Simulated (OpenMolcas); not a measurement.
# Multiconfigurational calculation for V²⁺ complex

V²⁺ with 6 ligands (F; octahedron, 2.24 Å), neutralised by 6 outer point charges of +0.67 e, whose field is part of the energies. Computed at this level: state-averaged SS-CASPT2, IPEA shift 0.25, sigma2 shift 0.3 hartree, closed shells 3s 3p of the metal and the valence shells of the ligands correlated, active space 3 electrons in the shell 3d, basis ANO-RCC-VDZP on the metal and ANO-RCC-VDZP on the ligands, DKH2 scalar Hamiltonian, spin-orbit coupling by RASSI with atomic mean-field integrals (OpenMolcas).

## The program's output (extracts)
```
--- CASPT2 ---
Orbital specifications:
      -----------------------

      Symmetry species                           1   2
                                                ag  au
      Frozen orbitals                            5   6
      Inactive orbitals                         13  15
      Active orbitals                            5   0
      Secondary orbitals                        34  40
      Deleted orbitals                           0   0
      Number of basis functions                 57  61
Type of calculation                        SS-CASPT2
      Fock operator                              state-specific
      IPEA shift                                 0.25
      Real shift                                 0.00
      Imaginary shift                            0.00
      Sigma^2 regularizer                        0.30
      The input orbitals will be transformed to quasi-canonical
Reference energy:       -1546.9993982494
      E2 (Non-variational):      -1.5803413578
      Shift correction:          -0.0000027933
      E2 (Variational):          -1.5803441511
      Total energy:           -1548.5797424005
      Residual norm:              0.0000006883
      Reference weight:           0.71563
      Contributions to the CASPT2 correlation energy
      Active & Virtual Only:         -0.0186875093
      One Inactive Excited:          -0.1234267984
      Two Inactive Excited:          -1.4382270501
Reference energy:       -1546.9703387010
      E2 (Non-variational):      -1.5779036934
      Shift correction:          -0.0000030223
      E2 (Variational):          -1.5779067157
      Total energy:           -1548.5482454167
      Residual norm:              0.0000009796
      Reference weight:           0.71601
      Contributions to the CASPT2 correlation energy
      Active & Virtual Only:         -0.0180060240
      One Inactive Excited:          -0.1248372401
      Two Inactive Excited:          -1.4350604292
::    CASPT2 Root  1     Total energy:  -1548.57974240
::    CASPT2 Root  2     Total energy:  -1548.54824542
::    CASPT2 Root  3     Total energy:  -1548.54818161
::    CASPT2 Root  4     Total energy:  -1548.54816750
::    CASPT2 Root  5     Total energy:  -1548.53045023
::    CASPT2 Root  6     Total energy:  -1548.53025987
::    CASPT2 Root  7     Total energy:  -1548.53025326
::    CASPT2 Root  8     Total energy:  -1548.48902807
::    CASPT2 Root  9     Total energy:  -1548.48902732
::    CASPT2 Root 10     Total energy:  -1548.48902806
--- CASPT2 ---
Orbital specifications:
      -----------------------

      Symmetry species                           1   2
                                                ag  au
      Frozen orbitals                            5   6
      Inactive orbitals                         13  15
      Active orbitals                            5   0
      Secondary orbitals                        34  40
      Deleted orbitals                           0   0
      Number of basis functions                 57  61
Type of calculation                        SS-CASPT2
      Fock operator                              state-specific
      IPEA shift                                 0.25
      Real shift                                 0.00
      Imaginary shift                            0.00
      Sigma^2 regularizer                        0.30
      The input orbitals will be transformed to quasi-canonical
Reference energy:       -1546.9244420183
      E2 (Non-variational):      -1.5930156391
      Shift correction:          -0.0000351379
      E2 (Variational):          -1.5930507770
      Total energy:           -1548.5174927953
      Residual norm:              0.0000003388
      Reference weight:           0.71256
      Contributions to the CASPT2 correlation energy
      Active & Virtual Only:         -0.0241214596
      One Inactive Excited:          -0.1280067553
      Two Inactive Excited:          -1.4408874243
Reference energy:       -1546.9244420183
      E2 (Non-variational):      -1.5930904426
      Shift correction:          -0.0000350201
      E2 (Variational):          -1.5931254628
      Total energy:           -1548.5175674810
      Residual norm:              0.0000003390
      Reference weight:           0.71254
      Contributions to the CASPT2 correlation energy
      Active & Virtual Only:         -0.0241217797
      One Inactive Excited:          -0.1280809035
      Two Inactive Excited:          -1.4408877594
::    CASPT2 Root  1     Total energy:  -1548.51749280
::    CASPT2 Root  2     Total energy:  -1548.51756748
::    CASPT2 Root  3     Total energy:  -1548.51383492
::    CASPT2 Root  4     Total energy:  -1548.51383665
::    CASPT2 Root  5     Total energy:  -1548.51359324
::    CASPT2 Root  6     Total energy:  -1548.49925759
::    CASPT2 Root  7     Total energy:  -1548.49905082
::    CASPT2 Root  8     Total energy:  -1548.49905370
::    CASPT2 Root  9     Total energy:  -1548.49906027
::    CASPT2 Root 10     Total energy:  -1548.48393179
::    CASPT2 Root 11     Total energy:  -1548.48392890
::    CASPT2 Root 12     Total energy:  -1548.48372826
::    CASPT2 Root 13     Total energy:  -1548.47994199
::    CASPT2 Root 14     Total energy:  -1548.47994053
::    CASPT2 Root 15     Total energy:  -1548.48014742
::    CASPT2 Root 16     Total energy:  -1548.47644007
::    CASPT2 Root 17     Total energy:  -1548.47667483
::    CASPT2 Root 18     Total energy:  -1548.46401779
::    CASPT2 Root 19     Total energy:  -1548.46405142
::    CASPT2 Root 20     Total energy:  -1548.46401963
::    CASPT2 Root 21     Total energy:  -1548.44420208
::    CASPT2 Root 22     Total energy:  -1548.44420886
::    CASPT2 Root 23     Total energy:  -1548.44421009
::    CASPT2 Root 24     Total energy:  -1548.44403163
::    CASPT2 Root 25     Total energy:  -1548.44405619
::    CASPT2 Root 26     Total energy:  -1548.44405655
::    CASPT2 Root 27     Total energy:  -1548.41986617
::    CASPT2 Root 28     Total energy:  -1548.41982204
::    CASPT2 Root 29     Total energy:  -1548.42529316
::    CASPT2 Root 30     Total energy:  -1548.42229545
```

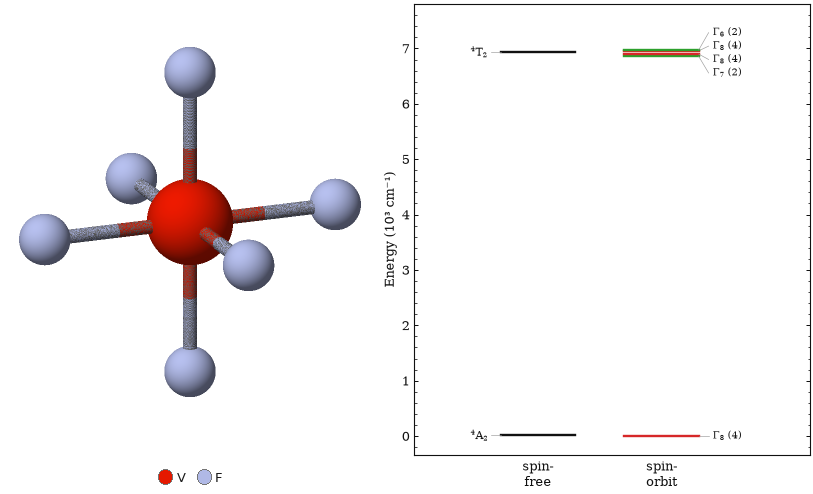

Figure 1. V²⁺ (3d³) with 6 ligands, F⁻, at 2.24 Å (arrangement: octahedron, Oh), neutralised by outer point charges of +0.67 e, and its levels. Labels give the representation in O, Td, D4 or D3 as the site allows (double group for half-integer spin) where it could be assigned and, in brackets, the degeneracy; spin-free states, where drawn, share the zero of the spin-orbit levels. The ground level is Γ₈, 4-fold degenerate, 100 % from states of spin multiplicity 4. The next level lies at 6,860 cm⁻¹ (Γ₇). The lowest spin-free state is ⁴A₂, from the free-ion F term; of the same spin there follows at 6,920 cm⁻¹ (⁴T₂) above it.

## Input file
```
&GATEWAY
Coord
7

V 0.0 0.0 0.0
F 2.240000 0.000000 0.000000
F 0.000000 2.240000 0.000000
F -2.240000 0.000000 0.000000
F 0.000000 -2.240000 0.000000
F 0.000000 0.000000 2.240000
F 0.000000 0.000000 -2.240000
Basis=V.ANO-RCC-VDZP,F.ANO-RCC-VDZP
Group=XYZ
NoMove
AngMom=0.0 0.0 0.0
AMFI
RICD
XField
3 Angstrom 0
4.640000 0.000000 0.000000 0.666667
0.000000 4.640000 0.000000 0.666667
0.000000 0.000000 4.640000 0.666667
&SEWARD
&RASSCF
FileOrb=start.orb
Symmetry=1
Spin=4
nActEl=3 0 0
Inactive=18 21
Ras2=5 0
CIRoot=10 10 1
SDav=10
CIMx=300
Iter=150 100
PrWF=0.3
OrbListing=Nothing
MaxOrb=0
LevShft=1.0
>>> COPY $Project.JobIph JOB001
&RASSCF
FileOrb=start.orb
Symmetry=1
Spin=2
nActEl=3 0 0
Inactive=18 21
Ras2=5 0
CIRoot=40 40 1
SDav=40
CIMx=300
Iter=150 100
PrWF=0.3
OrbListing=Nothing
MaxOrb=0
LevShft=1.0
>>> COPY $Project.JobIph JOB002
&RASSI
NrOfJobIphs=2 10 40
1 2 3 4 5 6 7 8 9 10
1 2 3 4 5 6 7 8 9 10 11 12 13 14 15 16 17 18 19 20 21 22 23 24 25 26 27
28 29 30 31 32 33 34 35 36 37 38 39 40
IphNames
JOB001
JOB002
EJob
SpinOrbit
DIPRint=1.0
SOCoupling=1000.0
Subsets=2
Property=9
'ANGMOM' 1 'ANGMOM' 2 'ANGMOM' 3 'MLTPL  1' 1 'MLTPL  1' 2 'MLTPL  1' 3
'AMFI' 1 'AMFI' 2 'AMFI' 3
SOProperty=3
'ANGMOM' 1 'ANGMOM' 2 'ANGMOM' 3
>>> COPY JOB001 $Project.JobIph
&CASPT2
Multistate=10 1 2 3 4 5 6 7 8 9 10
NoMult
Frozen=5 6
IPEA=0.25
Sig2=0.3
MaxIter=60
WThr=0.0 0.3 0.05
PrWF=0.5
NoMix
>>> COPY JOB002 $Project.JobIph
&CASPT2
Multistate=40 1 2 3 4 5 6 7 8 9 10 11 12 13 14 15 16 17 18 19 20 21 22
23 24 25 26 27 28 29 30 31 32 33 34 35 36 37 38 39 40
NoMult
Frozen=5 6
IPEA=0.25
Sig2=0.3
MaxIter=60
WThr=0.0 0.3 0.05
PrWF=0.5
NoMix
```

The file start.orb holds starting orbitals from an earlier step. A driver script formed the levels outside the program, from RASSI's spin-orbit matrix and the CASPT2 energies (for multi-state variants, the effective Hamiltonian), averaged over the components of each term or state. The log and the time are those of the CASPT2 step.

Launched with:
```bash
OMP_NUM_THREADS=1 MOLCAS_MEM=2457 MOLCAS_PROJECT=a pymolcas a.inp > a.log  # once for each step of the input, in one work folder
```

## Results in brief

- outcome: converged
- energy of the lowest spin-free term: −1548.57974 hartree
- energy of the lowest spin-orbit level: −1548.57980 hartree
- CASPT2 correlation energy: −1.5803 hartree
- largest spread among components of a term: 53.4 cm⁻¹
- lowest reference weight: 0.706
- hardware: 1 thread of Arm Neoverse V1, 24 GiB of memory available, shared host
- wall time: 98 s
- peak memory: 0.18 GiB

## Notes

The components of ²T1, which symmetry makes degenerate, are split by 53 cm⁻¹ in CASPT2, and those of 1 more by over 50 cm⁻¹. This is an artefact; the levels of such states rest on averages and are uncertain by about as much. Limits: distances are set from ionic radii, not optimised.
